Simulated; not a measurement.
**In: 6 runs along one coordinate**

System: In (2 atoms in the cell).
Method: DFT, LDA (PW92), plane waves (420 eV) with PAW, scalar-relativistic, no spin polarisation.

The 6 runs differ only in the geometry, by an even scaling of the cell at fixed fractional positions.

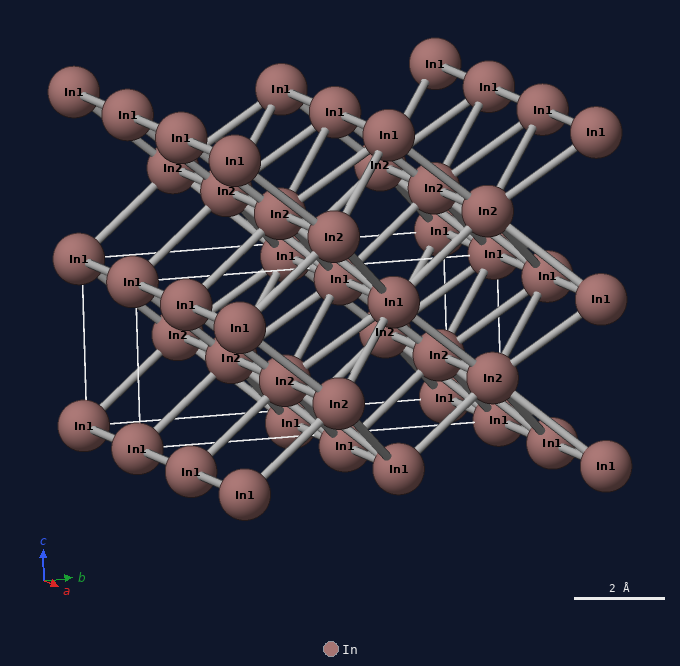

Figure 1. The structure of run 4 (ball-and-stick view of the cell 2 times as large as that of the calculation, set on its symmetry axes, repeated 3 × 1 × 2, seen slightly off an axis; atoms are numbered from 1 in the order of the input).

### Input of run 4
```yaml
crystal:
  lattice:
    - [-3.2835411221, 2.9390221925, 1.506096335]
    - [2.9390221925, -3.2835411221, 1.506096335]
    - [2.9327912627, 2.9327912627, -2.1370833855]
  atoms:
    - { symbol: In, position: [0.9915339069, 0.0084660931, 1.0] }
    - { symbol: In, position: [0.7584660931, 0.2415339069, 0.5] }
hamiltonian:
  xc: lda
  pseudopotentials:
    kind: paw
    paw:
      In: "pseudopotentials/In.paw"
basis:
  ecutwfc: 420
  fft_grid_basis: typed
kpoints:
  mp_grid: { grid: [15, 15, 10], shift: [0, 0, 0] }
magnetization:
  spin_polarized: false
scf:
  occupations: { method: fermi_dirac, width: 0.1 }
  lower_state_search: "off"
output:
  stress: true
```

Lattice vectors (Å) and fractional positions of run 4:
```
  -3.283541    2.939022    1.506096
   2.939022   -3.283541    1.506096
   2.932791    2.932791   -2.137083
In  0.991534  0.008466  1.000000
In  0.758466  0.241534  0.500000
```

Run 3 differs from it as follows:
```diff
-    - [-3.2835411221, 2.9390221925, 1.506096335]
-    - [2.9390221925, -3.2835411221, 1.506096335]
-    - [2.9327912627, 2.9327912627, -2.1370833855]
+    - [-3.2391635047, 2.8993008072, 1.4857411866]
+    - [2.8993008072, -3.2391635047, 1.4857411866]
+    - [2.8931540894, 2.8931540894, -2.1082003397]
```

### Results, with one run withheld

| run | volume per atom (Å³) | free energy per atom, from the lowest run given (meV) | pressure (GPa) |
| --- | --- | --- | --- |
| 1 | 22.171 | 70.59 | 8.59 |
| 2 | 23.179 | 28.44 | 4.97 |
| 3 | 24.187 | ? | ? |
| 4 | 25.195 | 0.00 | −0.02 |
| 5 | 26.203 | 5.61 | −1.69 |
| 6 | 27.210 | 20.50 | −2.99 |

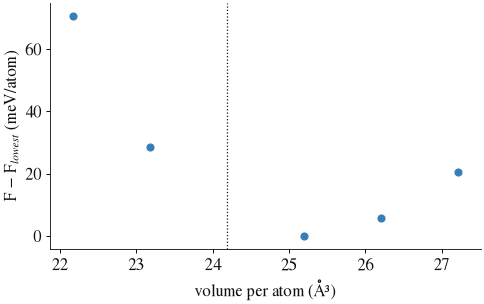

Figure 2. Free energy per atom of the runs given; the dotted line marks run 3.

What should run 3 give?

A cubic polynomial in V^(−2/3) (the Birch–Murnaghan form), fitted to the 5 runs given, misses them by under 0.01 meV per atom. With x = V^(−2/3) − 0.11799 Å⁻², it reads F = 1.6228 + 2030 x + 6.4092e+05 x² + 3.8234e+06 x³ (meV per atom). At run 3 it gives 6.43 meV per atom, and the run itself gives 6.42. The slope of the fit gives a pressure −dF/dV of 2.15 GPa there, and the run prints 2.15 GPa. The fit has its minimum at 25.186 Å³ per atom, where V d²F/dV² gives 47.7 GPa. Cell shape and fractional positions are held, so this is the stiffness under even scaling; the relaxed bulk modulus wasn't computed.

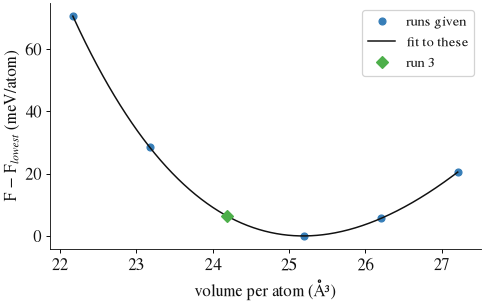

Figure 3. The fit and the withheld run.

### Output, shortened to warnings, some set-up lines, iterations and results (run 3)
```
Warning: [file] the record states the generating functional pbe (its physics header spells it `PBE`), which answers neither for hamiltonian.xc's functional nor for the lda family's — results may be inconsistent (PPs are generated against a specific XC)
Basis set: ecut = 420 eV, 941 PW (Γ)
Symmetry: 4 space group operations
k-points: 608 of 2250
Initial density: superposition of atomic densities (neutral atoms: chi_scale 0, normalization atom), corrected by the library's trained network
[...]
SCF iter   1: F=—  HF=-10914.306330 eV  |F-HF|=—  |Δ(HF+E_count)|=         —  Δρ=7.65e-3  dr2=1.54e-2  ethr=1.77e-3  ⟨swp⟩=5.6  Hψ=51024  notcnv=0
SCF iter   2: F=—  HF=-10914.298959 eV  |F-HF|=—  |Δ(HF+E_count)|=   7.37e-3  Δρ=3.62e-3  dr2=3.41e-3  ethr=5.93e-5  ⟨swp⟩=2.0  Hψ=21456  notcnv=0
SCF iter   3: F=—  HF=-10914.297818 eV  |F-HF|=—  |Δ(HF+E_count)|=   1.14e-3  Δρ=4.60e-4  dr2=1.16e-4  ethr=1.31e-5  ⟨swp⟩=2.0  Hψ=16413  notcnv=0
SCF iter   4: F=—  HF=-10914.297805 eV  |F-HF|=—  |Δ(HF+E_count)|=   1.39e-5  Δρ=3.86e-4  dr2=3.99e-5  ethr=4.47e-7  ⟨swp⟩=2.0  Hψ=18259  notcnv=0
SCF iter   5: F=—  HF=-10914.297786 eV  |F-HF|=—  |Δ(HF+E_count)|=   1.87e-5  Δρ=4.42e-5  dr2=1.52e-6  ethr=1.53e-7  ⟨swp⟩=2.0  Hψ=16430  notcnv=0
SCF iter   6: F=—  HF=-10914.297786 eV  |F-HF|=—  |Δ(HF+E_count)|=   2.99e-8  Δρ=4.02e-5  dr2=6.48e-7  ethr=5.84e-9  ⟨swp⟩=2.7  Hψ=18567  notcnv=0
SCF iter   7: F=-10914.297786 eV  HF=-10914.297786 eV  |F-HF|=7.82e-9  |Δ(HF+E_count)|=   2.93e-7  Δρ=3.92e-6  dr2=1.00e-8  ethr=3.85e-10  ⟨swp⟩=3.7  Hψ=40098  notcnv=0
SCF 1 converged in 7 iterations: F = -10914.297786 eV  dr2 = 1.00e-8
SCF converged after 7 iterations
Free energy (F): -10914.297786 eV
Harris-Foulkes:  -10914.297786 eV  (|F-HF|=7.82e-9)
Internal energy: -10914.273023 eV  (E = F + TS)
E sigma→0 (E₀):  -10914.285404 eV
Entropy (-TS):   -0.024763 eV (-12.381 meV/atom)
Fermi energy:    11.001844 eV
--- Per-component energies (eV) ---
  E_band       = -30.827074
  E_kinetic    = 487.589731
  E_local      = -2106.938243  (includes V_loc(G=0)·N_el)
  E_nonlocal   = 738.415373
  E_hartree    = 827.561018
  E_xc         = -429.351853
  E_vxc        = -204.850945  (∫ρ·V_xc dr)
  E_paw        = -8026.692173  (= ΣΔE_a)
  E_vpaw       = -600.160500  (= ΣTr[D̂ρ^β])
  E_aug_tail   = 0.000050  (compensation charges beyond the density's cutoff)
  E_ewald      = -2405.425998
  E_core_change = 0.569073  (= ΣΔE_core)
  E_smearing   = -0.024763  (= −TS)
  E_closure    = -0.000000  (closes the sum)
  Σ components = -10914.297786   (vs F -10914.297786, Δ=0.00e0)
--- Stress (GPa, compression-positive) ---
        2.071833      -0.354199      -0.084773
       -0.354199       2.071833      -0.084773
       -0.084773      -0.084773       2.318173
  P = ⅓ Tr σ = 2.1539 GPa (21.539 kbar)
```

Warnings of the run: the PAW datasets were made with another functional.

Time and hardware: 6 timed runs behind this (inputs of 2 atoms) needed 15 to 17 s of wall time each (median 16 s), on 2 threads (processor not recorded). The program was a development build.
